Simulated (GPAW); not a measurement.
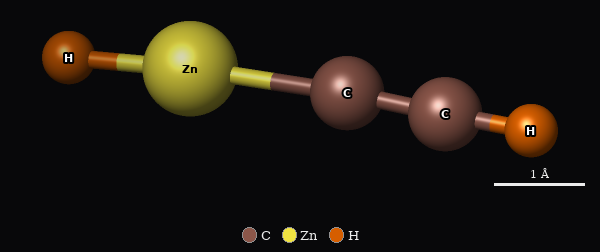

*The structure as given in the input (ball-and-stick view, seen at a tilt). Sticks mark near contacts.*

Bond lengths as drawn: C–C 1.20 Å, C–H 1.06 Å, C–Zn 1.92 Å and H–Zn 1.49 Å.

C2H2Zn: property calculation

System: C2H2Zn.
Method: PBE/dzp, RKS, scalar-relativistic datasets (GPAW 26.7.0).

The geometry comes from this level: GFN2-xTB.

**Input (C2H2Zn.py)**
```python
import numpy as np
from ase.io import read
from ase.units import Debye
from gpaw import GPAW

# Atomic positions
atoms = read('C2H2Zn.xyz')
atoms.center(vacuum=4.5)

# Calculator
calculator = GPAW(mode='lcao', basis='dzp', h=0.18, xc='PBE', maxiter=150, txt='-')
atoms.calc = calculator

energy = atoms.get_potential_energy()
print(f'Energy: {energy:.5f} eV')
forces = atoms.get_forces()
print('Forces (eV/Ang)')
for symbol, f in zip(atoms.symbols, forces):
    print(f'{symbol:2} {f[0]:9.4f} {f[1]:9.4f} {f[2]:9.4f}')
dipole = atoms.get_dipole_moment() / Debye
print(f'Dipole                  {np.linalg.norm(dipole):.3f} D')
homo, lumo = calculator.get_homo_lumo()
print(f'HOMO = {homo:.3f} eV')
print(f'LUMO                    {lumo:.3f} eV')
print(f'Gap = {lumo - homo:.3f} eV')
```

**File C2H2Zn.xyz**
```
5

C     -1.285040     0.639040     0.651830
C     -0.307100     0.108910     0.192130
Zn     1.261650    -0.653890    -0.609970
H     -2.143850     1.085920     1.071110
H      2.474320    -1.179980    -1.305100
```

Machine: 1 thread of Arm Neoverse V1, 24 GiB of memory available, shared host.

Command:
```bash
python3 -u C2H2Zn.py | tee C2H2Zn.out
```

**What the program printed**
```
__  _  _
 | _ |_)|_||  |
 |__||  | ||/\| - 26.7.0

units:  Angstrom and eV
cores:  1
OpenMP: False

Versions:
  Python: 3.12.14
  ASE:    3.29.0
  Numpy:  2.5.5
  Scipy:  1.18.1
  Libxc:  7.0.0

        _gpaw.cpython-312-aarch64-linux-gnu.so

Input parameters:
  mode=LCAO(),
  basis={'default': 'dzp'},
  h=0.18,
  maxiter=150,
  xc=XC(name='PBE')
        .--------------------------------.
       /|                                |
      / |                                |
     /  |                                |
    /   |                                |
   /    |                                |
  /     |                                |
 *      |                                |
 |      |       H                        |
 |      |         C                      |
 |      |           C                    |
 |      |              Zn                |
 |      |                                |
 |      |                 H              |
 |      .--------------------------------.
 |     /                                /
 |    /                                /
 |   /                                /
 |  /                                /
 | /                                /
 |/                                /
 *--------------------------------*

Atoms  # Å, Bohr magnetons
|   | symbol |        x |        y |        z |    initial magnetic moments |
|---|--------|----------|----------|----------|-----------------------------|
| 0 |      C | 5.358810 | 6.319020 | 6.456930 | ( 0.0000,  0.0000,  0.0000) |
| 1 |      C | 6.336750 | 5.788890 | 5.997230 | ( 0.0000,  0.0000,  0.0000) |
| 2 |     Zn | 7.905500 | 5.026090 | 5.195130 | ( 0.0000,  0.0000,  0.0000) |
| 3 |      H | 4.500000 | 6.765900 | 6.876210 | ( 0.0000,  0.0000,  0.0000) |
| 4 |      H | 9.118170 | 4.500000 | 4.500000 | ( 0.0000,  0.0000,  0.0000) |

Unit cell  # Å
| periodic |         x |         y |         z |   lengths |    angles |
|----------|-----------|-----------|-----------|-----------|-----------|
|       no | 13.618170 |  0.000000 |  0.000000 | 13.618170 | 90.000000 |
|       no |  0.000000 | 11.265900 |  0.000000 | 11.265900 | 90.000000 |
|       no |  0.000000 |  0.000000 | 11.376210 | 11.376210 | 90.000000 |

Number of symmetries: 1
Symmetry operations  # r_c * U_cc + t_c -> r_c
|   | kind |            matrix            |
|---|------|------------------------------|
| 0 |  E   |  1, 0, 0,  0, 1, 0,  0, 0, 1 |

BZ-sampling:
  Number of BZ points: 1
  Number of IBZ points: 1

  Monkhorst-Pack size: [1, 1, 1]
  Monkhorst-Pack shift: [0, 0, 0]

K-points  # in reciprocal-cell coordinates
|   |                                coordinates |     weight |
|---|--------------------------------------------|------------|
| 0 | (  0.00000000,   0.00000000,   0.00000000) | 1.00000000 |

basis functions: 57
Spin-components: 1 (collinear spins)
Bands:           18
Projectors:      22
Spin-degeneracy: 2
Datatype:        <class 'float'>

  Storage: CPU
  Wave functions: 8_208 bytes (8_208 per core)

Parallelization:
  kpt:    1
  domain: 1
  band:   1

Density:
  Valence electrons: 22.0
  Components: 1
  Grid points: [76 64 64]
  Charge: 0.0  # |e|

Potential:
  Grid points: [76 64 64]

species:
  C:
    name:    Carbon
    Z:       6.0
    valence: 4
    core:    2
    charge:  0.0  # [|e|]
    file:    C.PBE.gz
    compensation charges:
      type: gauss
      rc: 0.20  # [Å]
      lmax: 2
    cutoffs:
      filter: 1.14  # [Å]
      core: 1.14  # [Å]
    projectors
    | kind |    occ | energy [eV] | rcut [Å] |
    |------|--------|-------------|----------|
    |   2s |  2.000 |     -13.751 |    0.635 |
    |   2p |  2.000 |      -5.284 |    0.635 |
    |    s |        |      13.461 |    0.635 |
    |    p |        |      21.927 |    0.635 |
    |    d |        |       0.000 |    0.635 |

    LCAO basis set for C:
      Name: dzp
      File: C.dzp.basis.gz
      Number of radial functions: 5
      Number of spherical harmonics: 13
        l=0, rc=5.5469 Bohr: 2s-sz confined orbital
        l=1, rc=6.6719 Bohr: 2p-sz confined orbital
        l=0, rc=3.0312 Bohr: 2s-dz split-valence wave
        l=1, rc=3.7500 Bohr: 2p-dz split-valence wave
        l=2, rc=6.6719 Bohr: d-type Gaussian polarization
      Number of RI-basis functions 0

  Zn:
    name:    Zinc
    Z:       30.0
    valence: 12
    core:    18
    charge:  0.0  # [|e|]
    file:    Zn.PBE.gz
    compensation charges:
      type: gauss
      rc: 0.37  # [Å]
      lmax: 2
    cutoffs:
      filter: 2.14  # [Å]
      core: 2.28  # [Å]
    projectors
    | kind |    occ | energy [eV] | rcut [Å] |
    |------|--------|-------------|----------|
    |   4s |  2.000 |      -5.977 |    1.286 |
    |   4p |  0.000 |      -1.117 |    1.270 |
    |   3d | 10.000 |     -10.142 |    1.180 |
    |    s |        |      21.234 |    1.286 |
    |    p |        |      26.095 |    1.270 |
    |    d |        |      17.070 |    1.180 |

    LCAO basis set for Zn:
      Name: dzp
      File: Zn.dzp.basis.gz
      Number of radial functions: 7
      Number of spherical harmonics: 21
        l=0, rc=8.1562 Bohr: 4s-sz confined orbital
        l=1, rc=12.4062 Bohr: 4p-sz confined orbital
        l=2, rc=4.3594 Bohr: 3d-sz confined orbital
        l=0, rc=4.7188 Bohr: 4s-dz split-valence wave
        l=1, rc=7.4844 Bohr: 4p-dz split-valence wave
        l=2, rc=2.8125 Bohr: 3d-dz split-valence wave
        l=1, rc=8.1562 Bohr: p-type Gaussian polarization
      Number of RI-basis functions 0

  H:
    name:    Hydrogen
    Z:       1.0
    valence: 1
    core:    0
    charge:  0.0  # [|e|]
    file:    H.PBE.gz
    compensation charges:
      type: gauss
      rc: 0.15  # [Å]
      lmax: 2
    cutoffs:
      filter: 0.85  # [Å]
      core: 0.53  # [Å]
    projectors
    | kind |    occ | energy [eV] | rcut [Å] |
    |------|--------|-------------|----------|
    |   1s |  1.000 |      -6.494 |    0.476 |
    |    s |        |      20.717 |    0.476 |
    |    p |        |       0.000 |    0.476 |

    LCAO basis set for H:
      Name: dzp
      File: H.dzp.basis.gz
      Number of radial functions: 3
      Number of spherical harmonics: 5
        l=0, rc=6.4219 Bohr: 1s-sz confined orbital
        l=0, rc=3.6094 Bohr: 1s-dz split-valence wave
        l=1, rc=6.4219 Bohr: p-type Gaussian polarization
      Number of RI-basis functions 0

Reference energy: -50941.563208  # eV

eigensolver:
  <gpaw.new.lcao.eigensolver.LCAOEigensolver object at 0xf09aea342210>
density mixing:
  MSR1-Mixer
  Pratt-step length: 0.05
  Maximum mixing coefficient: 0.75
  Old densities: 10
  SVD Regularization: 0.005
  Good broyden scale: 1.0
  Trust region scale: 1.0
  Backstep threshold: 4.0
  History deletion threshold: 6.0
  Fourier metric: weight=20.0, sigma=0.015

occupation numbers:
  # Zero width

FastPoissonSolver using
    Stencil: 6*3+1=19 point O(h^6) finite-difference Laplacian
    FFT axes: []
    FST axes: [np.int64(1), np.int64(2), np.int64(0)]

xc functional:
  name: PBE with 2 nearest neighbor stencil
interpolation: tri-quintic # 5. degree polynomial

        .--------------------------------.
       /|                                |
      / |                                |
     /  |                                |
    /   |                                |
   /    |                                |
  /     |                                |
 *      |                                |
 |      |       H                        |
 |      |         C                      |
 |      |           C                    |
 |      |              Zn                |
 |      |                                |
 |      |                 H              |
 |      .--------------------------------.
 |     /                                /
 |    /                                /
 |   /                                /
 |  /                                /
 | /                                /
 |/                                /
 *--------------------------------*

Atoms  # Å, Bohr magnetons
|   | symbol |        x |        y |        z |    initial magnetic moments |
|---|--------|----------|----------|----------|-----------------------------|
| 0 |      C | 5.358810 | 6.319020 | 6.456930 | ( 0.0000,  0.0000,  0.0000) |
| 1 |      C | 6.336750 | 5.788890 | 5.997230 | ( 0.0000,  0.0000,  0.0000) |
| 2 |     Zn | 7.905500 | 5.026090 | 5.195130 | ( 0.0000,  0.0000,  0.0000) |
| 3 |      H | 4.500000 | 6.765900 | 6.876210 | ( 0.0000,  0.0000,  0.0000) |
| 4 |      H | 9.118170 | 4.500000 | 4.500000 | ( 0.0000,  0.0000,  0.0000) |

Unit cell  # Å
| periodic |         x |         y |         z |   lengths |    angles |
|----------|-----------|-----------|-----------|-----------|-----------|
|       no | 13.618170 |  0.000000 |  0.000000 | 13.618170 | 90.000000 |
|       no |  0.000000 | 11.265900 |  0.000000 | 11.265900 | 90.000000 |
|       no |  0.000000 |  0.000000 | 11.376210 | 11.376210 | 90.000000 |

Number of symmetries: 1
Symmetry operations  # r_c * U_cc + t_c -> r_c
|   | kind |            matrix            |
|---|------|------------------------------|
| 0 |  E   |  1, 0, 0,  0, 1, 0,  0, 0, 1 |

BZ-sampling:
  Number of BZ points: 1
  Number of IBZ points: 1

  Monkhorst-Pack size: [1, 1, 1]
  Monkhorst-Pack shift: [0, 0, 0]

K-points  # in reciprocal-cell coordinates
|   |                                coordinates |     weight |
|---|--------------------------------------------|------------|
| 0 | (  0.00000000,   0.00000000,   0.00000000) | 1.00000000 |

basis functions: 57
Spin-components: 1 (collinear spins)
Bands:           18
Projectors:      22
Spin-degeneracy: 2
Datatype:        <class 'float'>

  Storage: CPU
  Wave functions: 8_208 bytes (8_208 per core)

Parallelization:
  kpt:    1
  domain: 1
  band:   1

Density:
  Valence electrons: 22.0
  Components: 1
  Grid points: [76 64 64]
  Charge: 0.0  # |e|

Potential:
  Grid points: [76 64 64]

species:
  C:
    name:    Carbon
    Z:       6.0
    valence: 4
    core:    2
    charge:  0.0  # [|e|]
    file:    C.PBE.gz
    compensation charges:
      type: gauss
      rc: 0.20  # [Å]
      lmax: 2
    cutoffs:
      filter: 1.14  # [Å]
      core: 1.14  # [Å]
    projectors
    | kind |    occ | energy [eV] | rcut [Å] |
    |------|--------|-------------|----------|
    |   2s |  2.000 |     -13.751 |    0.635 |
    |   2p |  2.000 |      -5.284 |    0.635 |
    |    s |        |      13.461 |    0.635 |
    |    p |        |      21.927 |    0.635 |
    |    d |        |       0.000 |    0.635 |

    LCAO basis set for C:
      Name: dzp
      File: C.dzp.basis.gz
      Number of radial functions: 5
      Number of spherical harmonics: 13
        l=0, rc=5.5469 Bohr: 2s-sz confined orbital
        l=1, rc=6.6719 Bohr: 2p-sz confined orbital
        l=0, rc=3.0312 Bohr: 2s-dz split-valence wave
        l=1, rc=3.7500 Bohr: 2p-dz split-valence wave
        l=2, rc=6.6719 Bohr: d-type Gaussian polarization
      Number of RI-basis functions 0

  Zn:
    name:    Zinc
    Z:       30.0
    valence: 12
    core:    18
    charge:  0.0  # [|e|]
    file:    Zn.PBE.gz
    compensation charges:
      type: gauss
      rc: 0.37  # [Å]
      lmax: 2
    cutoffs:
      filter: 2.14  # [Å]
      core: 2.28  # [Å]
    projectors
    | kind |    occ | energy [eV] | rcut [Å] |
    |------|--------|-------------|----------|
    |   4s |  2.000 |      -5.977 |    1.286 |
    |   4p |  0.000 |      -1.117 |    1.270 |
    |   3d | 10.000 |     -10.142 |    1.180 |
    |    s |        |      21.234 |    1.286 |
    |    p |        |      26.095 |    1.270 |
    |    d |        |      17.070 |    1.180 |

    LCAO basis set for Zn:
      Name: dzp
      File: Zn.dzp.basis.gz
      Number of radial functions: 7
      Number of spherical harmonics: 21
        l=0, rc=8.1562 Bohr: 4s-sz confined orbital
        l=1, rc=12.4062 Bohr: 4p-sz confined orbital
        l=2, rc=4.3594 Bohr: 3d-sz confined orbital
        l=0, rc=4.7188 Bohr: 4s-dz split-valence wave
        l=1, rc=7.4844 Bohr: 4p-dz split-valence wave
        l=2, rc=2.8125 Bohr: 3d-dz split-valence wave
        l=1, rc=8.1562 Bohr: p-type Gaussian polarization
      Number of RI-basis functions 0

  H:
    name:    Hydrogen
    Z:       1.0
    valence: 1
    core:    0
    charge:  0.0  # [|e|]
    file:    H.PBE.gz
    compensation charges:
      type: gauss
      rc: 0.15  # [Å]
      lmax: 2
    cutoffs:
      filter: 0.85  # [Å]
      core: 0.53  # [Å]
    projectors
    | kind |    occ | energy [eV] | rcut [Å] |
    |------|--------|-------------|----------|
    |   1s |  1.000 |      -6.494 |    0.476 |
    |    s |        |      20.717 |    0.476 |
    |    p |        |       0.000 |    0.476 |

    LCAO basis set for H:
      Name: dzp
      File: H.dzp.basis.gz
      Number of radial functions: 3
      Number of spherical harmonics: 5
        l=0, rc=6.4219 Bohr: 1s-sz confined orbital
        l=0, rc=3.6094 Bohr: 1s-dz split-valence wave
        l=1, rc=6.4219 Bohr: p-type Gaussian polarization
      Number of RI-basis functions 0

Reference energy: -50941.563208  # eV

eigensolver:
  <gpaw.new.lcao.eigensolver.LCAOEigensolver object at 0xf09aea3422d0>
density mixing:
  MSR1-Mixer
  Pratt-step length: 0.05
  Maximum mixing coefficient: 0.75
  Old densities: 10
  SVD Regularization: 0.005
  Good broyden scale: 1.0
  Trust region scale: 1.0
  Backstep threshold: 4.0
  History deletion threshold: 6.0
  Fourier metric: weight=20.0, sigma=0.015

occupation numbers:
  # Zero width

FastPoissonSolver using
    Stencil: 6*3+1=19 point O(h^6) finite-difference Laplacian
    FFT axes: []
    FST axes: [np.int64(1), np.int64(2), np.int64(0)]

xc functional:
  name: PBE with 2 nearest neighbor stencil
interpolation: tri-quintic # 5. degree polynomial

Initialization done in: 5.102 s

convergence criteria:
- Maximum [total energy] change in last 3 cyles: 0.0005 eV / valence electron
- Maximum integral of absolute [dens]ity change: 0.0001 electrons / valence electron
- Maximum integral of absolute [eigenst]ate change: 4e-08 eV^2 / valence electron
maximum number of iterations: 150

SCF iterations
|iter     |     time |      energy | eigst |  dens |
|---------|----------|-------------|-------|-------|
|iter:   1| 00:00:05 |  -23.645456 |      c|       |
|iter:   2| 00:00:06 |  -23.233438 |      c| -0.91 |
|iter:   3| 00:00:07 |  -21.589398 |      c| -0.95 |
|iter:   4| 00:00:07 |  -21.579907 |      c| -1.58 |
|iter:   5| 00:00:08 |  -21.579809c|      c| -1.99 |
|iter:   6| 00:00:09 |  -21.579689c|      c| -2.53 |
|iter:   7| 00:00:10 |  -21.579612c|      c| -3.02 |
|iter:   8| 00:00:10 |  -21.579604c|      c| -3.39 |
|iter:   9| 00:00:11 |  -21.579604c|      c| -3.88 |
|iter:  10| 00:00:12 |  -21.579604c|      c| -4.81c|

Converged in 10 steps
SCF loop duration: 6.710 s (0.671 s/step)
Energy contributions relative to reference atoms: (reference = -50941.563208)

Energy contributions:
  Kinetic:          16.005247
  Coulomb:         -16.646236
  Zero:              0.154248
  External:          0.000000
  Xc:              -21.092862
  Entropy:           0.000000
  Spinorbit:         0.000000
  ----------------------------
  Free energy:     -21.579604
  Extrapolated:    -21.579604

dipole moment: (0.012558, -0.016542, 0.008140)  # |e|*Ang

Fermi level: -4.080
Eigenvalues  # (at kpt = [0.000, 0.000, 0.000])
| band index |      eig [eV] | occ [0-2] |
|------------|---------------|-----------|
|          0 |       -18.089 |     2.000 |
|        ... |               |           |
|          3 |       -11.267 |     2.000 |
|          4 |       -11.264 |     2.000 |
|          5 |       -11.218 |     2.000 |
|          6 |       -11.218 |     2.000 |
|          7 |        -9.054 |     2.000 |
|          8 |        -7.701 |     2.000 |
|          9 |        -6.650 |     2.000 |
|         10 |        -6.650 |     2.000 |
|         11 |        -1.510 |     0.000 |
|         12 |        -1.505 |     0.000 |
|         13 |         0.293 |     0.000 |
|         14 |         1.280 |     0.000 |
|         15 |         1.281 |     0.000 |
|         16 |         2.387 |     0.000 |
|         17 |         3.190 |     0.000 |

Gap: 5.140 eV
Transition (v -> c):
  (s=0, k=0, n=10, [0.00, 0.00, 0.00]) -> (s=0, k=0, n=11, [0.00, 0.00, 0.00])
No difference between direct/indirect transitions
vacuum-level: 0.000  # V
Energy: -21.57960 eV

Forces  # eV/Ang
|        x |        y |        z |
|----------|----------|----------|
| -1.58029 |  0.84465 |  0.76721 |  # C    0
|  3.61792 | -1.91085 | -1.72274 |  # C    1
| -1.08637 |  0.58532 |  0.47675 |  # Zn   2
| -1.22856 |  0.65988 |  0.59341 |  # H    3
|  0.28826 | -0.17663 | -0.11330 |  # H    4

Force computation time: 0.248  # s
Forces (eV/Ang)
C    -1.5803    0.8446    0.7672
C     3.6179   -1.9108   -1.7227
Zn   -1.0864    0.5853    0.4767
H    -1.2286    0.6599    0.5934
H     0.2883   -0.1766   -0.1133
Dipole                  0.107 D
HOMO = -6.650 eV
LUMO                    -1.510 eV
Gap = 5.140 eV
```

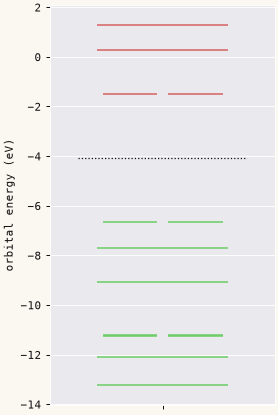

*Orbital energies near the frontier; the dotted line parts filled from empty levels, and levels within 0.02 eV of each other stand side by side.*

Highest filled −6.65 eV, lowest empty −1.51 eV, 5.14 eV apart.

**Summary**

```json
{"quantity": "outcome", "value": "converged"}
{"quantity": "energy relative to the program's reference atoms", "value": "−21.5796 eV"}
{"quantity": "basis functions", "value": "57"}
{"quantity": "largest force", "value": "4.439 eV/Å"}
{"quantity": "HOMO", "value": "−6.65 eV"}
{"quantity": "LUMO", "value": "−1.51 eV"}
{"quantity": "dipole moment", "value": "0.11 D"}
{"quantity": "wall time", "value": "13 s"}
{"quantity": "peak memory", "value": "0.75 GiB"}
```
